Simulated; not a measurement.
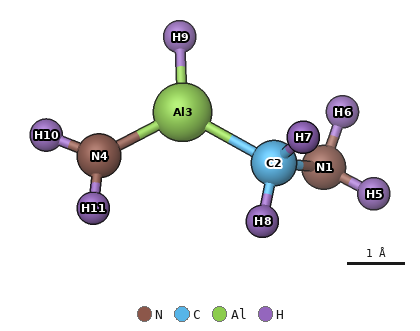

Fig. 1: The input geometry (ball-and-stick view, seen at a tilt; atoms are numbered from 1 in the order of the input). Sticks mark near contacts.

Molecular dynamics, with input and output: CH7AlN2 (part 1 of 3)

The run: molecular dynamics of CH7AlN2, SMILES N[CH2][AlH][NH2]. Method and program: RKS PBE0/STO-3G.

It belongs to a series of runs on one base structure; here: dynamics from the start. Figures and captions count atoms from 1; the log counts them from 0 in places.

### What the program printed
```
Engine: dft, aarch64-unknown-linux-gnu
Functional definition: PBE0
  parameter a = 0.25
  parameter kappa = 0.804
  parameter beta = 0.06672455060314922
  exchange = (1 - a)*pbe_x(kappa = kappa, mu = beta*pi^2/3) + a*exact_x
  correlation = pbe_c(beta = beta)
these checks for a lower state are left out or cut short: stability, starts, cluster_reference, orbital_swaps, neighbouring_geometries, increment
440 factors; integrals over basis functions are off by at most 1.5e-5 eV
mean field evaluation 1: about -10586.9484 eV, gradient 2.6e1 eV
mean field evaluation 2: about -10586.1971 eV, gradient 3.2e1 eV
mean field evaluation 4: about -10589.0870 eV, gradient 8.8e-1 eV
mean field evaluation 8: about -10589.0509 eV, gradient 8.1e-3 eV
mean field -10589.05091356 eV, -389.1404435570 hartree, gradient 6.2e-6 eV, S^2 0.000000; 0 other end points of the search recorded, 0 dependent functions left out
the calculation of the forces begins
reference -10589.05093247 eV, -389.1404442518 hartree; 20, 20 occupied and 11, 11 virtual orbitals, 440 factors
md step     0: t =     0.00 fs  T =   454.5 K (target 500.0 K)  F+E_penalty+E_count = -10589.05091356 eV  E_kin = 0.646300 eV  (12 SCF iters)
these checks for a lower state are left out or cut short: stability, starts, cluster_reference, orbital_swaps, neighbouring_geometries, increment
440 factors; integrals over basis functions are off by at most 1.5e-5 eV
mean field evaluation 16: about -10589.0689 eV, gradient 4.4e-3 eV
mean field -10589.03288407 eV, -389.1397809854 hartree, gradient 1.3e-6 eV, S^2 0.000000; 0 other end points of the search recorded, 0 dependent functions left out
the calculation of the forces begins
reference -10589.03290301 eV, -389.1397816813 hartree; 20, 20 occupied and 11, 11 virtual orbitals, 440 factors
md step     1: t =     0.50 fs  T =   442.5 K (target 500.0 K)  F+E_penalty+E_count = -10589.03288407 eV  E_kin = 0.629199 eV  (19 SCF iters)
[... from here on the SCF iterations and repeated set-up lines of each step are left out, up to the last step ...]
md step     2: t =     1.00 fs  T =   415.8 K (target 500.0 K)  F+E_penalty+E_count = -10588.98536575 eV  E_kin = 0.591169 eV  (19 SCF iters)
md step     3: t =     1.50 fs  T =   383.7 K (target 500.0 K)  F+E_penalty+E_count = -10588.92543651 eV  E_kin = 0.545571 eV  (18 SCF iters)
md step     4: t =     2.00 fs  T =   336.9 K (target 500.0 K)  F+E_penalty+E_count = -10588.87357844 eV  E_kin = 0.479067 eV  (18 SCF iters)
md step     5: t =     2.50 fs  T =   316.1 K (target 500.0 K)  F+E_penalty+E_count = -10588.84505752 eV  E_kin = 0.449411 eV  (18 SCF iters)
md step     6: t =     3.00 fs  T =   306.9 K (target 500.0 K)  F+E_penalty+E_count = -10588.83704244 eV  E_kin = 0.436403 eV  (18 SCF iters)
md step     7: t =     3.50 fs  T =   304.2 K (target 500.0 K)  F+E_penalty+E_count = -10588.83588530 eV  E_kin = 0.432545 eV  (19 SCF iters)
md step     8: t =     4.00 fs  T =   299.8 K (target 500.0 K)  F+E_penalty+E_count = -10588.82738401 eV  E_kin = 0.426260 eV  (19 SCF iters)
md step     9: t =     4.50 fs  T =   280.7 K (target 500.0 K)  F+E_penalty+E_count = -10588.80189519 eV  E_kin = 0.399080 eV  (19 SCF iters)
md step    10: t =     5.00 fs  T =   247.2 K (target 500.0 K)  F+E_penalty+E_count = -10588.75978193 eV  E_kin = 0.351545 eV  (19 SCF iters)
md step    11: t =     5.50 fs  T =   210.0 K (target 500.0 K)  F+E_penalty+E_count = -10588.71147439 eV  E_kin = 0.298588 eV  (19 SCF iters)
md step    12: t =     6.00 fs  T =   173.6 K (target 500.0 K)  F+E_penalty+E_count = -10588.67207188 eV  E_kin = 0.246874 eV  (19 SCF iters)
md step    13: t =     6.50 fs  T =   167.1 K (target 500.0 K)  F+E_penalty+E_count = -10588.65336564 eV  E_kin = 0.237621 eV  (19 SCF iters)
md step    14: t =     7.00 fs  T =   167.7 K (target 500.0 K)  F+E_penalty+E_count = -10588.65908034 eV  E_kin = 0.238401 eV  (19 SCF iters)
md step    15: t =     7.50 fs  T =   184.1 K (target 500.0 K)  F+E_penalty+E_count = -10588.68358472 eV  E_kin = 0.261730 eV  (19 SCF iters)
md step    16: t =     8.00 fs  T =   211.8 K (target 500.0 K)  F+E_penalty+E_count = -10588.71620716 eV  E_kin = 0.301200 eV  (19 SCF iters)
md step    17: t =     8.50 fs  T =   227.7 K (target 500.0 K)  F+E_penalty+E_count = -10588.74505820 eV  E_kin = 0.323746 eV  (19 SCF iters)
md step    18: t =     9.00 fs  T =   242.9 K (target 500.0 K)  F+E_penalty+E_count = -10588.76031729 eV  E_kin = 0.345362 eV  (19 SCF iters)
md step    19: t =     9.50 fs  T =   240.7 K (target 500.0 K)  F+E_penalty+E_count = -10588.75823207 eV  E_kin = 0.342286 eV  (19 SCF iters)
md step    20: t =    10.00 fs  T =   229.1 K (target 500.0 K)  F+E_penalty+E_count = -10588.74433029 eV  E_kin = 0.325723 eV  (19 SCF iters)
md step    21: t =    10.50 fs  T =   227.2 K (target 500.0 K)  F+E_penalty+E_count = -10588.73049010 eV  E_kin = 0.323116 eV  (18 SCF iters)
md step    22: t =    11.00 fs  T =   225.2 K (target 500.0 K)  F+E_penalty+E_count = -10588.72637071 eV  E_kin = 0.320164 eV  (18 SCF iters)
md step    23: t =    11.50 fs  T =   229.8 K (target 500.0 K)  F+E_penalty+E_count = -10588.73586752 eV  E_kin = 0.326770 eV  (17 SCF iters)
md step    24: t =    12.00 fs  T =   242.8 K (target 500.0 K)  F+E_penalty+E_count = -10588.75642853 eV  E_kin = 0.345276 eV  (17 SCF iters)
md step    25: t =    12.50 fs  T =   260.5 K (target 500.0 K)  F+E_penalty+E_count = -10588.77935673 eV  E_kin = 0.370370 eV  (19 SCF iters)
md step    26: t =    13.00 fs  T =   270.1 K (target 500.0 K)  F+E_penalty+E_count = -10588.79462270 eV  E_kin = 0.384005 eV  (19 SCF iters)
md step    27: t =    13.50 fs  T =   277.4 K (target 500.0 K)  F+E_penalty+E_count = -10588.79578292 eV  E_kin = 0.394460 eV  (19 SCF iters)
md step    28: t =    14.00 fs  T =   272.7 K (target 500.0 K)  F+E_penalty+E_count = -10588.78064854 eV  E_kin = 0.387790 eV  (19 SCF iters)
md step    29: t =    14.50 fs  T =   254.7 K (target 500.0 K)  F+E_penalty+E_count = -10588.75369581 eV  E_kin = 0.362207 eV  (19 SCF iters)
md step    30: t =    15.00 fs  T =   228.6 K (target 500.0 K)  F+E_penalty+E_count = -10588.72362088 eV  E_kin = 0.325079 eV  (19 SCF iters)
md step    31: t =    15.50 fs  T =   216.5 K (target 500.0 K)  F+E_penalty+E_count = -10588.69893999 eV  E_kin = 0.307864 eV  (19 SCF iters)
md step    32: t =    16.00 fs  T =   202.1 K (target 500.0 K)  F+E_penalty+E_count = -10588.68611930 eV  E_kin = 0.287320 eV  (19 SCF iters)
md step    33: t =    16.50 fs  T =   201.1 K (target 500.0 K)  F+E_penalty+E_count = -10588.68767576 eV  E_kin = 0.285909 eV  (19 SCF iters)
md step    34: t =    17.00 fs  T =   208.1 K (target 500.0 K)  F+E_penalty+E_count = -10588.69902334 eV  E_kin = 0.295925 eV  (18 SCF iters)
md step    35: t =    17.50 fs  T =   212.6 K (target 500.0 K)  F+E_penalty+E_count = -10588.71273524 eV  E_kin = 0.302288 eV  (18 SCF iters)
md step    36: t =    18.00 fs  T =   220.4 K (target 500.0 K)  F+E_penalty+E_count = -10588.72184152 eV  E_kin = 0.313331 eV  (18 SCF iters)
md step    37: t =    18.50 fs  T =   213.0 K (target 500.0 K)  F+E_penalty+E_count = -10588.72133639 eV  E_kin = 0.302891 eV  (18 SCF iters)
md step    38: t =    19.00 fs  T =   208.9 K (target 500.0 K)  F+E_penalty+E_count = -10588.71331441 eV  E_kin = 0.297058 eV  (18 SCF iters)
md step    39: t =    19.50 fs  T =   197.6 K (target 500.0 K)  F+E_penalty+E_count = -10588.70361146 eV  E_kin = 0.280947 eV  (18 SCF iters)
md step    40: t =    20.00 fs  T =   195.7 K (target 500.0 K)  F+E_penalty+E_count = -10588.69728486 eV  E_kin = 0.278258 eV  (18 SCF iters)
md step    41: t =    20.50 fs  T =   194.4 K (target 500.0 K)  F+E_penalty+E_count = -10588.69588386 eV  E_kin = 0.276444 eV  (18 SCF iters)
md step    42: t =    21.00 fs  T =   194.3 K (target 500.0 K)  F+E_penalty+E_count = -10588.69704010 eV  E_kin = 0.276197 eV  (19 SCF iters)
md step    43: t =    21.50 fs  T =   198.1 K (target 500.0 K)  F+E_penalty+E_count = -10588.69738816 eV  E_kin = 0.281627 eV  (18 SCF iters)
md step    44: t =    22.00 fs  T =   197.9 K (target 500.0 K)  F+E_penalty+E_count = -10588.69613464 eV  E_kin = 0.281331 eV  (19 SCF iters)
md step    45: t =    22.50 fs  T =   208.5 K (target 500.0 K)  F+E_penalty+E_count = -10588.69367783 eV  E_kin = 0.296520 eV  (19 SCF iters)
md step    46: t =    23.00 fs  T =   204.3 K (target 500.0 K)  F+E_penalty+E_count = -10588.69142363 eV  E_kin = 0.290478 eV  (19 SCF iters)
md step    47: t =    23.50 fs  T =   200.9 K (target 500.0 K)  F+E_penalty+E_count = -10588.69147928 eV  E_kin = 0.285584 eV  (19 SCF iters)
md step    48: t =    24.00 fs  T =   204.5 K (target 500.0 K)  F+E_penalty+E_count = -10588.69528481 eV  E_kin = 0.290770 eV  (19 SCF iters)
md step    49: t =    24.50 fs  T =   211.2 K (target 500.0 K)  F+E_penalty+E_count = -10588.70444685 eV  E_kin = 0.300263 eV  (19 SCF iters)
md step    50: t =    25.00 fs  T =   222.4 K (target 500.0 K)  F+E_penalty+E_count = -10588.71926479 eV  E_kin = 0.316255 eV  (19 SCF iters)
md step    51: t =    25.50 fs  T =   237.3 K (target 500.0 K)  F+E_penalty+E_count = -10588.73722225 eV  E_kin = 0.337411 eV  (19 SCF iters)
md step    52: t =    26.00 fs  T =   243.6 K (target 500.0 K)  F+E_penalty+E_count = -10588.75312385 eV  E_kin = 0.346303 eV  (19 SCF iters)
md step    53: t =    26.50 fs  T =   246.5 K (target 500.0 K)  F+E_penalty+E_count = -10588.76244599 eV  E_kin = 0.350435 eV  (19 SCF iters)
md step    54: t =    27.00 fs  T =   247.2 K (target 500.0 K)  F+E_penalty+E_count = -10588.76332136 eV  E_kin = 0.351514 eV  (19 SCF iters)
md step    55: t =    27.50 fs  T =   243.1 K (target 500.0 K)  F+E_penalty+E_count = -10588.75749529 eV  E_kin = 0.345692 eV  (19 SCF iters)
md step    56: t =    28.00 fs  T =   235.7 K (target 500.0 K)  F+E_penalty+E_count = -10588.75021037 eV  E_kin = 0.335181 eV  (19 SCF iters)
md step    57: t =    28.50 fs  T =   239.2 K (target 500.0 K)  F+E_penalty+E_count = -10588.74835616 eV  E_kin = 0.340131 eV  (18 SCF iters)
md step    58: t =    29.00 fs  T =   241.8 K (target 500.0 K)  F+E_penalty+E_count = -10588.75366997 eV  E_kin = 0.343778 eV  (19 SCF iters)
md step    59: t =    29.50 fs  T =   241.7 K (target 500.0 K)  F+E_penalty+E_count = -10588.76284427 eV  E_kin = 0.343599 eV  (19 SCF iters)
md step    60: t =    30.00 fs  T =   254.4 K (target 500.0 K)  F+E_penalty+E_count = -10588.76881083 eV  E_kin = 0.361723 eV  (19 SCF iters)
md step    61: t =    30.50 fs  T =   247.7 K (target 500.0 K)  F+E_penalty+E_count = -10588.76492029 eV  E_kin = 0.352130 eV  (19 SCF iters)
md step    62: t =    31.00 fs  T =   243.1 K (target 500.0 K)  F+E_penalty+E_count = -10588.75130575 eV  E_kin = 0.345641 eV  (19 SCF iters)
md step    63: t =    31.50 fs  T =   225.0 K (target 500.0 K)  F+E_penalty+E_count = -10588.73350694 eV  E_kin = 0.319966 eV  (19 SCF iters)
md step    64: t =    32.00 fs  T =   214.0 K (target 500.0 K)  F+E_penalty+E_count = -10588.71945316 eV  E_kin = 0.304221 eV  (19 SCF iters)
md step    65: t =    32.50 fs  T =   210.4 K (target 500.0 K)  F+E_penalty+E_count = -10588.71577393 eV  E_kin = 0.299203 eV  (19 SCF iters)
md step    66: t =    33.00 fs  T =   216.8 K (target 500.0 K)  F+E_penalty+E_count = -10588.72405233 eV  E_kin = 0.308322 eV  (19 SCF iters)
md step    67: t =    33.50 fs  T =   223.6 K (target 500.0 K)  F+E_penalty+E_count = -10588.74077138 eV  E_kin = 0.317871 eV  (19 SCF iters)
md step    68: t =    34.00 fs  T =   239.7 K (target 500.0 K)  F+E_penalty+E_count = -10588.76028966 eV  E_kin = 0.340865 eV  (19 SCF iters)
md step    69: t =    34.50 fs  T =   246.8 K (target 500.0 K)  F+E_penalty+E_count = -10588.77610327 eV  E_kin = 0.350940 eV  (19 SCF iters)
md step    70: t =    35.00 fs  T =   253.8 K (target 500.0 K)  F+E_penalty+E_count = -10588.78304573 eV  E_kin = 0.360878 eV  (19 SCF iters)
md step    71: t =    35.50 fs  T =   246.9 K (target 500.0 K)  F+E_penalty+E_count = -10588.77873197 eV  E_kin = 0.351004 eV  (19 SCF iters)
md step    72: t =    36.00 fs  T =   234.0 K (target 500.0 K)  F+E_penalty+E_count = -10588.76567833 eV  E_kin = 0.332718 eV  (19 SCF iters)
md step    73: t =    36.50 fs  T =   224.6 K (target 500.0 K)  F+E_penalty+E_count = -10588.74961575 eV  E_kin = 0.319378 eV  (19 SCF iters)
md step    74: t =    37.00 fs  T =   220.0 K (target 500.0 K)  F+E_penalty+E_count = -10588.73766125 eV  E_kin = 0.312769 eV  (19 SCF iters)
md step    75: t =    37.50 fs  T =   227.4 K (target 500.0 K)  F+E_penalty+E_count = -10588.73628640 eV  E_kin = 0.323370 eV  (19 SCF iters)
md step    76: t =    38.00 fs  T =   228.6 K (target 500.0 K)  F+E_penalty+E_count = -10588.74602365 eV  E_kin = 0.325066 eV  (19 SCF iters)
md step    77: t =    38.50 fs  T =   243.6 K (target 500.0 K)  F+E_penalty+E_count = -10588.76400978 eV  E_kin = 0.346398 eV  (19 SCF iters)
md step    78: t =    39.00 fs  T =   256.5 K (target 500.0 K)  F+E_penalty+E_count = -10588.78378531 eV  E_kin = 0.364735 eV  (19 SCF iters)
md step    79: t =    39.50 fs  T =   266.1 K (target 500.0 K)  F+E_penalty+E_count = -10588.79680903 eV  E_kin = 0.378371 eV  (19 SCF iters)
md step    80: t =    40.00 fs  T =   263.3 K (target 500.0 K)  F+E_penalty+E_count = -10588.79705087 eV  E_kin = 0.374345 eV  (19 SCF iters)
md step    81: t =    40.50 fs  T =   249.1 K (target 500.0 K)  F+E_penalty+E_count = -10588.78306944 eV  E_kin = 0.354139 eV  (19 SCF iters)
md step    82: t =    41.00 fs  T =   231.6 K (target 500.0 K)  F+E_penalty+E_count = -10588.75793670 eV  E_kin = 0.329286 eV  (19 SCF iters)
md step    83: t =    41.50 fs  T =   212.9 K (target 500.0 K)  F+E_penalty+E_count = -10588.72977621 eV  E_kin = 0.302742 eV  (19 SCF iters)
md step    84: t =    42.00 fs  T =   198.5 K (target 500.0 K)  F+E_penalty+E_count = -10588.70934625 eV  E_kin = 0.282174 eV  (19 SCF iters)
md step    85: t =    42.50 fs  T =   191.2 K (target 500.0 K)  F+E_penalty+E_count = -10588.70295678 eV  E_kin = 0.271856 eV  (18 SCF iters)
md step    86: t =    43.00 fs  T =   195.8 K (target 500.0 K)  F+E_penalty+E_count = -10588.71301087 eV  E_kin = 0.278412 eV  (19 SCF iters)
md step    87: t =    43.50 fs  T =   210.0 K (target 500.0 K)  F+E_penalty+E_count = -10588.73465343 eV  E_kin = 0.298559 eV  (19 SCF iters)
md step    88: t =    44.00 fs  T =   222.0 K (target 500.0 K)  F+E_penalty+E_count = -10588.75766495 eV  E_kin = 0.315705 eV  (19 SCF iters)
md step    89: t =    44.50 fs  T =   238.9 K (target 500.0 K)  F+E_penalty+E_count = -10588.77473552 eV  E_kin = 0.339631 eV  (19 SCF iters)
md step    90: t =    45.00 fs  T =   242.3 K (target 500.0 K)  F+E_penalty+E_count = -10588.78136630 eV  E_kin = 0.344488 eV  (19 SCF iters)
md step    91: t =    45.50 fs  T =   252.2 K (target 500.0 K)  F+E_penalty+E_count = -10588.77696182 eV  E_kin = 0.358583 eV  (19 SCF iters)
md step    92: t =    46.00 fs  T =   243.8 K (target 500.0 K)  F+E_penalty+E_count = -10588.76523156 eV  E_kin = 0.346652 eV  (19 SCF iters)
md step    93: t =    46.50 fs  T =   234.6 K (target 500.0 K)  F+E_penalty+E_count = -10588.75240406 eV  E_kin = 0.333571 eV  (19 SCF iters)
md step    94: t =    47.00 fs  T =   229.6 K (target 500.0 K)  F+E_penalty+E_count = -10588.74312168 eV  E_kin = 0.326490 eV  (19 SCF iters)
md step    95: t =    47.50 fs  T =   235.2 K (target 500.0 K)  F+E_penalty+E_count = -10588.74070848 eV  E_kin = 0.334403 eV  (19 SCF iters)
md step    96: t =    48.00 fs  T =   238.4 K (target 500.0 K)  F+E_penalty+E_count = -10588.74636714 eV  E_kin = 0.338936 eV  (19 SCF iters)
md step    97: t =    48.50 fs  T =   245.2 K (target 500.0 K)  F+E_penalty+E_count = -10588.75874298 eV  E_kin = 0.348655 eV  (19 SCF iters)
md step    98: t =    49.00 fs  T =   261.3 K (target 500.0 K)  F+E_penalty+E_count = -10588.77278645 eV  E_kin = 0.371569 eV  (19 SCF iters)
md step    99: t =    49.50 fs  T =   272.2 K (target 500.0 K)  F+E_penalty+E_count = -10588.78228547 eV  E_kin = 0.387006 eV  (19 SCF iters)
md step   100: t =    50.00 fs  T =   278.8 K (target 500.0 K)  F+E_penalty+E_count = -10588.78487373 eV  E_kin = 0.396411 eV  (19 SCF iters)
md step   101: t =    50.50 fs  T =   281.0 K (target 500.8 K)  F+E_penalty+E_count = -10588.78187098 eV  E_kin = 0.399581 eV  (19 SCF iters)
md step   102: t =    51.00 fs  T =   276.5 K (target 502.5 K)  F+E_penalty+E_count = -10588.77814700 eV  E_kin = 0.393200 eV  (19 SCF iters)
md step   103: t =    51.50 fs  T =   278.7 K (target 504.2 K)  F+E_penalty+E_count = -10588.78118756 eV  E_kin = 0.396317 eV  (19 SCF iters)
md step   104: t =    52.00 fs  T =   285.2 K (target 505.8 K)  F+E_penalty+E_count = -10588.79529078 eV  E_kin = 0.405546 eV  (19 SCF iters)
md step   105: t =    52.50 fs  T =   298.0 K (target 507.5 K)  F+E_penalty+E_count = -10588.81868425 eV  E_kin = 0.423702 eV  (19 SCF iters)
md step   106: t =    53.00 fs  T =   323.0 K (target 509.2 K)  F+E_penalty+E_count = -10588.84569943 eV  E_kin = 0.459271 eV  (18 SCF iters)
md step   107: t =    53.50 fs  T =   342.6 K (target 510.8 K)  F+E_penalty+E_count = -10588.86830243 eV  E_kin = 0.487090 eV  (18 SCF iters)
md step   108: t =    54.00 fs  T =   346.0 K (target 512.5 K)  F+E_penalty+E_count = -10588.87912544 eV  E_kin = 0.492006 eV  (18 SCF iters)
md step   109: t =    54.50 fs  T =   340.0 K (target 514.2 K)  F+E_penalty+E_count = -10588.87388102 eV  E_kin = 0.483462 eV  (18 SCF iters)
md step   110: t =    55.00 fs  T =   320.9 K (target 515.8 K)  F+E_penalty+E_count = -10588.85461857 eV  E_kin = 0.456230 eV  (18 SCF iters)
md step   111: t =    55.50 fs  T =   310.4 K (target 517.5 K)  F+E_penalty+E_count = -10588.82702948 eV  E_kin = 0.441407 eV  (18 SCF iters)
md step   112: t =    56.00 fs  T =   289.0 K (target 519.2 K)  F+E_penalty+E_count = -10588.79769441 eV  E_kin = 0.410915 eV  (18 SCF iters)
md step   113: t =    56.50 fs  T =   270.7 K (target 520.8 K)  F+E_penalty+E_count = -10588.77533105 eV  E_kin = 0.384835 eV  (18 SCF iters)
md step   114: t =    57.00 fs  T =   262.3 K (target 522.5 K)  F+E_penalty+E_count = -10588.76479863 eV  E_kin = 0.372919 eV  (18 SCF iters)
md step   115: t =    57.50 fs  T =   257.0 K (target 524.2 K)  F+E_penalty+E_count = -10588.76308121 eV  E_kin = 0.365381 eV  (18 SCF iters)
md step   116: t =    58.00 fs  T =   259.5 K (target 525.8 K)  F+E_penalty+E_count = -10588.76448856 eV  E_kin = 0.368998 eV  (18 SCF iters)
md step   117: t =    58.50 fs  T =   254.0 K (target 527.5 K)  F+E_penalty+E_count = -10588.76295248 eV  E_kin = 0.361091 eV  (18 SCF iters)
md step   118: t =    59.00 fs  T =   248.1 K (target 529.2 K)  F+E_penalty+E_count = -10588.75623057 eV  E_kin = 0.352720 eV  (18 SCF iters)
md step   119: t =    59.50 fs  T =   240.6 K (target 530.8 K)  F+E_penalty+E_count = -10588.74585892 eV  E_kin = 0.342035 eV  (18 SCF iters)
md step   120: t =    60.00 fs  T =   222.8 K (target 532.5 K)  F+E_penalty+E_count = -10588.73466190 eV  E_kin = 0.316773 eV  (19 SCF iters)
md step   121: t =    60.50 fs  T =   221.8 K (target 534.2 K)  F+E_penalty+E_count = -10588.72361175 eV  E_kin = 0.315344 eV  (19 SCF iters)
md step   122: t =    61.00 fs  T =   212.1 K (target 535.8 K)  F+E_penalty+E_count = -10588.71369243 eV  E_kin = 0.301561 eV  (19 SCF iters)
md step   123: t =    61.50 fs  T =   205.0 K (target 537.5 K)  F+E_penalty+E_count = -10588.70716206 eV  E_kin = 0.291469 eV  (18 SCF iters)
md step   124: t =    62.00 fs  T =   205.9 K (target 539.2 K)  F+E_penalty+E_count = -10588.70416780 eV  E_kin = 0.292732 eV  (18 SCF iters)
md step   125: t =    62.50 fs  T =   204.6 K (target 540.8 K)  F+E_penalty+E_count = -10588.70583107 eV  E_kin = 0.290948 eV  (18 SCF iters)
md step   126: t =    63.00 fs  T =   213.6 K (target 542.5 K)  F+E_penalty+E_count = -10588.71285560 eV  E_kin = 0.303648 eV  (18 SCF iters)
md step   127: t =    63.50 fs  T =   220.2 K (target 544.2 K)  F+E_penalty+E_count = -10588.72265041 eV  E_kin = 0.313152 eV  (18 SCF iters)
md step   128: t =    64.00 fs  T =   235.0 K (target 545.8 K)  F+E_penalty+E_count = -10588.73361822 eV  E_kin = 0.334134 eV  (18 SCF iters)
md step   129: t =    64.50 fs  T =   241.6 K (target 547.5 K)  F+E_penalty+E_count = -10588.74409502 eV  E_kin = 0.343553 eV  (18 SCF iters)
```

Run time: the PBE0/STO-3G dynamics run behind this (11 atoms in its input) took 8.5 min of wall time on one thread of Arm Neoverse V1, with a peak memory of 0.08 GiB. Launch command: `dft run input.yaml --threads 1 --pin off --max-ram 2048MiB --backend cpu --events-out ev --progress --plain --runs-dir out`. The host was shared, so the time is rough. The program was a development build.
